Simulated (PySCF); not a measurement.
# C7H10Si: runs on many settings

Aim: see how C7H10Si (`C#C[C@@H]1CC[Si@H]1C=C`) answers to the choice of functional, basis, grid and SCF options, and what happens with inputs that are wrong on purpose.

The runs use PySCF 2.14.0, with density-fitted response routines of our own; the level of theory stands in each step. All values are computed, except where a source is named. Atoms count from 0, in the outputs and in this text.

### Step 1. The molecule as given

18 atoms, charge 0, multiplicity 1; geometry from: GFN2-xTB, altered.

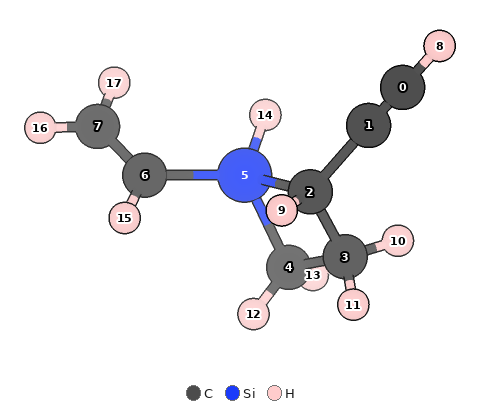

The starting geometry (carbon dark grey, silicon blue, hydrogen pink), atoms numbered.

### Step 2. Spin-spin couplings: LC-wPBE/SBKJC-VDZ

Job settings and geometry (Å):

```
{"job": {"kind": "j", "xc": "LC-wPBE", "basis": "SBKJC-VDZ", "scf": {"max_cycle": 59}}, "charge": 0, "multiplicity": 1}
C      1.736588     2.922264     0.587385
C      1.440130     2.011763     0.636177
C      0.929893     0.418872     0.663243
C      1.871851    -0.571998    -0.060997
C      0.839199    -1.393785    -0.853152
Si    -0.526176    -0.098824    -0.502873
C     -2.086517    -0.706555     0.346942
C     -3.311235    -0.336436     0.007761
H      2.062206     3.918685     0.556817
H      0.760446     0.113967     1.699427
H      2.538137    -0.032780    -0.733339
H      2.482922    -1.163593     0.620502
H      0.658371    -2.365663    -0.396751
H      1.125060    -1.570177    -1.886771
H     -0.804489     0.839946    -1.592197
H     -1.971534    -1.405387     1.167532
H     -4.190813    -0.701396     0.515703
H     -3.488685     0.355038    -0.799265
```

With the program's defaults for keys left out, this is: LC-wPBE/SBKJC-VDZ indirect spin-spin coupling, non-relativistic, gas phase.

Started as:

```console
$ OMP_NUM_THREADS=1 python probes_run.py task.json out
```

One launch serves the whole session: the jobs run in the order shown.

The program printed:

```text
final grid: 144104 points
cycle   1  E = -48.8779196816  dE = -3.838e+00  |g| = 7.004e-01  |ddm| = 2.688e+01
cycle   2  E = -49.0064108561  dE = -1.285e-01  |g| = 4.407e-01  |ddm| = 4.222e+00
cycle   3  E = -49.0616032643  dE = -5.519e-02  |g| = 5.996e-02  |ddm| = 1.764e+00
cycle   4  E = -49.0628506374  dE = -1.247e-03  |g| = 2.887e-02  |ddm| = 1.885e+00
cycle   5  E = -49.0631181791  dE = -2.675e-04  |g| = 4.220e-03  |ddm| = 1.502e-01
cycle   6  E = -49.0631247863  dE = -6.607e-06  |g| = 1.361e-03  |ddm| = 4.157e-02
cycle   7  E = -49.0631255460  dE = -7.596e-07  |g| = 3.801e-04  |ddm| = 9.928e-03
cycle   8  E = -49.0631256087  dE = -6.279e-08  |g| = 8.967e-05  |ddm| = 2.396e-03
cycle   9  E = -49.0631256137  dE = -4.949e-09  |g| = 3.946e-05  |ddm| = 2.397e-03
cycle  10  E = -49.0631256143  dE = -6.198e-10  |g| = 1.047e-05  |ddm| = 6.016e-04
converged SCF energy = -49.0631256143

Indirect spin-spin couplings (Hz)
  i      j    bonds     total        FC       PSO       DSO        SD
  0 C    1 C    1      3.003     0.013     2.969     0.021         -
  0 C    2 C    2     -0.446     0.000    -0.381    -0.064         -
  0 C    3 C    3      0.001     0.000     0.043    -0.042         -
  0 C    5 Si   3      0.008    -0.000    -0.022     0.025     0.006
  0 C    8 H    1      0.978     0.015    -0.134     1.097         -
  0 C    9 H    3     -0.112    -0.007     0.198    -0.303         -
  1 C    2 C    1      0.048     0.000    -0.199     0.247         -
  1 C    3 C    2     -0.003     0.000    -0.059     0.056         -
  1 C    4 C    3      0.007     0.000     0.006     0.001         -
  1 C    5 Si   2     -0.026     0.000     0.004    -0.035     0.005
  1 C    6 C    3      0.026    -0.000     0.009     0.016         -
  1 C    8 H    2      1.841     0.044     2.703    -0.906         -
  1 C    9 H    2      0.242     0.003     0.057     0.183         -
  1 C   10 H    3      0.213    -0.001    -0.029     0.242         -
  1 C   11 H    3      0.052    -0.000     0.060    -0.008         -
  1 C   14 H    3      0.109    -0.000    -0.021     0.130         -
  2 C    3 C    1      0.635    -0.000     0.477     0.158         -
  2 C    4 C    2     -0.038    -0.000    -0.060     0.021         -
  2 C    5 Si   1     -0.215    -0.000    -0.071    -0.080    -0.063
  2 C    6 C    2     -0.018    -0.000    -0.049     0.031         -
  2 C    7 C    3     -0.071     0.000    -0.060    -0.011         -
  2 C    8 H    3     -0.303     0.000    -0.071    -0.233         -
  2 C    9 H    1      0.907     0.010     0.251     0.646         -
  2 C   10 H    2      0.108     0.001     0.155    -0.048         -
  2 C   11 H    2      0.055     0.001     0.149    -0.095         -
  2 C   12 H    3     -0.059     0.000     0.072    -0.131         -
  2 C   13 H    3     -0.158     0.002     0.059    -0.219         -
  2 C   14 H    2      0.147    -0.002     0.080     0.070         -
  2 C   15 H    3      0.061     0.000     0.022     0.039         -
  3 C    4 C    1      0.705     0.000     0.551     0.155         -
  3 C    5 Si   2      0.025    -0.000     0.033    -0.022     0.014
  3 C    6 C    3      0.004    -0.000     0.007    -0.002         -
  3 C    9 H    2      0.082     0.002     0.118    -0.039         -
  3 C   10 H    1      1.126     0.003     0.419     0.705         -
  3 C   11 H    1      1.104    -0.001     0.410     0.695         -
  3 C   12 H    2      0.097     0.002     0.171    -0.076         -
  3 C   13 H    2      0.094     0.001     0.189    -0.096         -
  3 C   14 H    3     -0.025     0.000     0.004    -0.030         -
  4 C    5 Si   1     -0.200    -0.000    -0.062    -0.079    -0.059
  4 C    6 C    2     -0.024     0.000    -0.052     0.028         -
  4 C    7 C    3     -0.060    -0.000    -0.047    -0.013         -
  4 C    9 H    3     -0.056    -0.000     0.058    -0.113         -
  4 C   10 H    2      0.096     0.002     0.183    -0.090         -
  4 C   11 H    2      0.091     0.002     0.208    -0.119         -
  4 C   12 H    1      1.337     0.006     0.691     0.640         -
  4 C   13 H    1      1.290     0.004     0.662     0.623         -
  4 C   14 H    2      0.149    -0.002     0.101     0.050         -
  4 C   15 H    3      0.056    -0.000     0.026     0.030         -
  5 Si   6 C    1     -0.090     0.000     0.079    -0.083    -0.086
  5 Si   7 C    2      0.098    -0.000     0.060     0.005     0.034
  5 Si   9 H    2     -0.034     0.000    -0.026     0.018    -0.026
  5 Si  10 H    3      0.075     0.000    -0.005     0.076     0.004
  5 Si  11 H    3      0.115     0.000    -0.058     0.165     0.009
  5 Si  12 H    2     -0.003     0.000    -0.022     0.045    -0.026
  5 Si  13 H    2     -0.002     0.000    -0.035     0.063    -0.030
  5 Si  14 H    1     -0.164    -0.000     0.183    -0.305    -0.041
  5 Si  15 H    2      0.033    -0.000    -0.001     0.051    -0.016
  5 Si  16 H    3      0.104     0.000    -0.027     0.151    -0.020
  5 Si  17 H    3      0.022    -0.000     0.051    -0.031     0.002
  6 C    7 C    1     -8.230     0.000    -8.328     0.098         -
  6 C    9 H    3      0.109    -0.000    -0.003     0.112         -
  6 C   12 H    3      0.081    -0.001    -0.009     0.091         -
  6 C   13 H    3     -0.017     0.000     0.054    -0.071         -
  6 C   14 H    2     -0.056    -0.001    -0.103     0.048         -
  6 C   15 H    1      0.417     0.009    -0.170     0.578         -
  6 C   16 H    2     -2.037     0.005    -1.701    -0.341         -
  6 C   17 H    2     -2.025     0.004    -1.707    -0.323         -
  7 C   14 H    3     -0.122    -0.000    -0.119    -0.002         -
  7 C   15 H    2     -2.095     0.008    -1.797    -0.306         -
  7 C   16 H    1      0.318    -0.005    -0.170     0.492         -
  7 C   17 H    1      0.277    -0.005    -0.224     0.506         -
  8 H    9 H    4     -1.551    -0.775     0.162    -0.937         -
  8 H   10 H    5     -0.319     0.083    -0.031    -0.372         -
  8 H   11 H    5     -0.459     0.040     0.160    -0.659         -
  8 H   12 H    6     -0.433    -0.018     0.217    -0.632         -
  8 H   13 H    6     -0.337     0.010     0.139    -0.486         -
  8 H   14 H    5     -0.246     0.049     0.015    -0.310         -
  8 H   15 H    6     -0.290    -0.004     0.129    -0.415         -
  8 H   16 H    7     -0.240     0.001     0.096    -0.338         -
  8 H   17 H    7     -0.151     0.005     0.032    -0.187         -
  9 H   10 H    3      5.729     6.497     0.631    -1.400         -
  9 H   11 H    3      7.642     7.702    -0.112     0.052         -
  9 H   12 H    4     -0.204    -0.009     0.044    -0.240         -
  9 H   13 H    4     -1.634    -0.991     0.513    -1.157         -
  9 H   14 H    3      2.935     3.250     0.322    -0.637         -
  9 H   15 H    4      0.167    -0.182    -0.243     0.592         -
 10 H   11 H    2    -12.907   -12.185     0.679    -1.402         -
 10 H   12 H    3      6.153     7.005     0.603    -1.455         -
 10 H   13 H    3      8.322     8.467    -0.145    -0.000         -
 10 H   15 H    5     -0.254     0.036     0.318    -0.608         -
 10 H   16 H    6     -0.298    -0.004     0.231    -0.525         -
 10 H   17 H    6     -0.196    -0.007     0.155    -0.343         -
 11 H   12 H    3      8.069     8.222    -0.103    -0.049         -
 11 H   13 H    3      1.268     1.956     0.451    -1.139         -
 11 H   14 H    4     -0.187     0.259     0.367    -0.813         -
 11 H   17 H    6     -0.159     0.111     0.222    -0.492         -
 12 H   13 H    2    -14.365   -13.621     0.784    -1.528         -
 12 H   14 H    3      3.552     3.926     0.303    -0.678         -
 12 H   17 H    5     -0.156     0.099     0.126    -0.382         -
 13 H   14 H    3      2.482     2.528    -0.028    -0.018         -
 13 H   15 H    4     -0.402    -0.134     0.280    -0.548         -
 13 H   16 H    5     -0.189     0.121     0.186    -0.495         -
 14 H   15 H    3      5.436     5.923     0.269    -0.757         -
 14 H   16 H    4     -0.856    -0.373     0.191    -0.674         -
 15 H   16 H    3     10.821    11.868    -0.437    -0.610         -
 15 H   17 H    3     12.996    14.859     0.029    -1.892         -
 16 H   17 H    2     -4.386    -3.118     0.853    -2.121         -
```

Wall time 20 s (1 thread of Arm Neoverse V1, shared host).

The run ended normally, but its values are not to be used for the molecule: one atom of the first bond was moved so that the bond is 0.8 times as long; the basis SBKJC-VDZ leaves the core to a potential or lacks core functions, which properties at the nuclei need.

### Step 3. Shielding tensors: PBE0/6-31G

The job, as its differences from that of step 2:

```diff
@@ -1,4 +1,4 @@
-{"job": {"kind": "j", "xc": "LC-wPBE", "basis": "SBKJC-VDZ", "scf": {"max_cycle": 59}}, "charge": 0, "multiplicity": 1}
+{"job": {"kind": "nmr", "xc": "PBE0", "basis": "6-31G", "pop": false, "scf": {"conv": 1e-11}}, "charge": 0, "multiplicity": 1}
 C      1.736588     2.922264     0.587385
-C      1.440130     2.011763     0.636177
+C      1.366015     1.784138     0.648375
 C      0.929893     0.418872     0.663243
```

Method: GIAO PBE0/6-31G NMR shielding, non-relativistic, gas phase.

The program printed:

```text
final grid: 144104 points
cycle   1  E = -561.5134861745  dE =  1.060e+00  |g| = 4.477e-01  |ddm| = 4.209e+00
cycle   2  E = -561.5182151492  dE = -4.729e-03  |g| = 4.356e-01  |ddm| = 1.067e+00
cycle   3  E = -561.5726443755  dE = -5.443e-02  |g| = 5.744e-02  |ddm| = 5.267e-01
cycle   4  E = -561.5733212556  dE = -6.769e-04  |g| = 3.046e-02  |ddm| = 1.108e-01
cycle   5  E = -561.5735050118  dE = -1.838e-04  |g| = 1.469e-02  |ddm| = 4.245e-02
cycle   6  E = -561.5735618705  dE = -5.686e-05  |g| = 2.199e-03  |ddm| = 1.642e-02
cycle   7  E = -561.5735631582  dE = -1.288e-06  |g| = 7.992e-04  |ddm| = 3.261e-03
cycle   8  E = -561.5735633195  dE = -1.614e-07  |g| = 2.127e-04  |ddm| = 8.866e-04
cycle   9  E = -561.5735633325  dE = -1.296e-08  |g| = 3.090e-05  |ddm| = 3.000e-04
cycle  10  E = -561.5735633328  dE = -3.038e-10  |g| = 8.480e-06  |ddm| = 6.746e-05
cycle  11  E = -561.5735633328  dE = -2.706e-11  |g| = 1.322e-06  |ddm| = 1.935e-05
cycle  12  E = -561.5735633328  dE = -9.095e-13  |g| = 7.654e-07  |ddm| = 3.088e-06
converged SCF energy = -561.5735633328

GIAO shielding tensors (ppm)
atom      isotropic    diamagn.    paramagn.     s11        s22        s33       span
  0 C      133.253     286.861    -153.608     75.819     81.863    242.075    166.256
  1 C      117.982     251.071    -133.089     24.685     30.243    299.018    274.333
  2 C      181.863     255.255     -73.393    161.152    190.802    193.634     32.482
  3 C      172.046     246.047     -74.001    152.786    168.961    194.391     41.605
  4 C      189.742     252.776     -63.034    170.999    188.599    209.629     38.629
  5 Si     427.621     881.552    -453.930    408.364    426.674    447.827     39.463
  6 C       69.529     258.360    -188.831    -37.515     61.779    184.324    221.838
  7 C       68.270     255.357    -187.087    -42.948     70.330    177.429    220.377
  8 H       31.307      31.705      -0.398     26.834     26.910     40.177     13.343
  9 H       30.353      30.738      -0.386     26.101     29.993     34.964      8.863
 10 H       30.531      31.266      -0.734     26.358     30.020     35.217      8.859
 11 H       30.309      30.460      -0.151     25.633     28.297     36.997     11.364
 12 H       31.541      31.487       0.054     27.922     28.996     37.704      9.782
 13 H       31.522      31.189       0.333     27.209     28.278     39.079     11.871
 14 H       28.115      31.343      -3.228     25.187     27.049     32.109      6.923
 15 H       26.281      30.822      -4.541     24.632     25.315     28.897      4.265
 16 H       26.460      28.385      -1.925     23.509     26.009     29.861      6.352
 17 H       26.530      31.352      -4.822     23.204     25.531     30.855      7.651
```

Run time: 13 s. Hardware: 1 thread of Arm Neoverse V1, shared host.

The references, computed at this level on geometries of the same kind, shield at (ppm): 1H TMS 33.07, 13C TMS 201.7, 29Si TMS 442.0. Their shielding less the atom's gives the shift. The references are single molecules in the gas phase.

| atoms | environment | σ (ppm) | δ (ppm) |
| --- | --- | --- | --- |
| C7 | terminal =CH2 carbon | 68.3 | 133.5 |
| C6 | alkene CH | 69.5 | 132.2 |
| C1 | alkyne carbon | 118.0 | 83.7 |
| C0 | terminal alkyne carbon | 133.3 | 68.5 |
| C3 | sp3 CH2 in a ring | 172.0 | 29.7 |
| C2 | propargylic sp3 CH bonded to Si | 181.9 | 19.9 |
| C4 | sp3 CH2 bonded to Si | 189.7 | 12.0 |
| H15 | hydrogen on an alkene CH | 26.28 | 6.79 |
| H16 | hydrogen on a terminal =CH2 carbon | 26.46 | 6.61 |
| H17 | hydrogen on a terminal =CH2 carbon | 26.53 | 6.54 |
| H14 | hydrogen on a silicon bonded to 3 C, in a 4-membered ring | 28.11 | 4.96 |
| H11 | hydrogen on an sp3 CH2 in a ring | 30.31 | 2.76 |
| H9 | hydrogen on a propargylic sp3 CH bonded to Si | 30.35 | 2.72 |
| H10 | hydrogen on an sp3 CH2 in a ring | 30.53 | 2.54 |
| H8 | hydrogen on a terminal alkyne carbon | 31.31 | 1.76 |
| H13 | hydrogen on an sp3 CH2 bonded to Si | 31.52 | 1.55 |
| H12 | hydrogen on an sp3 CH2 bonded to Si | 31.54 | 1.53 |
| Si5 | silicon bonded to 3 C, H, in a 4-membered ring | 427.6 | 14.3 |

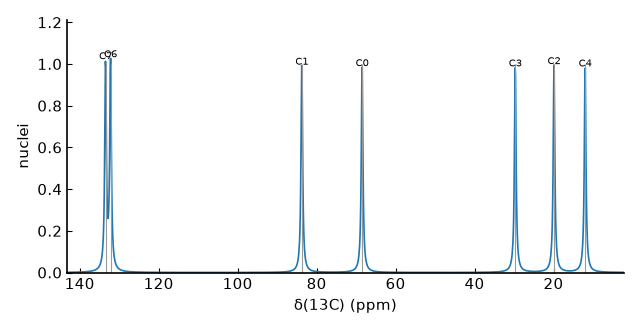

13C lines at the computed shifts, without couplings. Lines are broadened to a width of 0.49 ppm (Lorentzian).

Ring of atoms C2, C3, C4, Si5: NICS(0) 0.5, NICS(1) 0.1, NICS(1)zz 6.2 ppm (means of both faces).

(Part 1 of 2 ends here.)
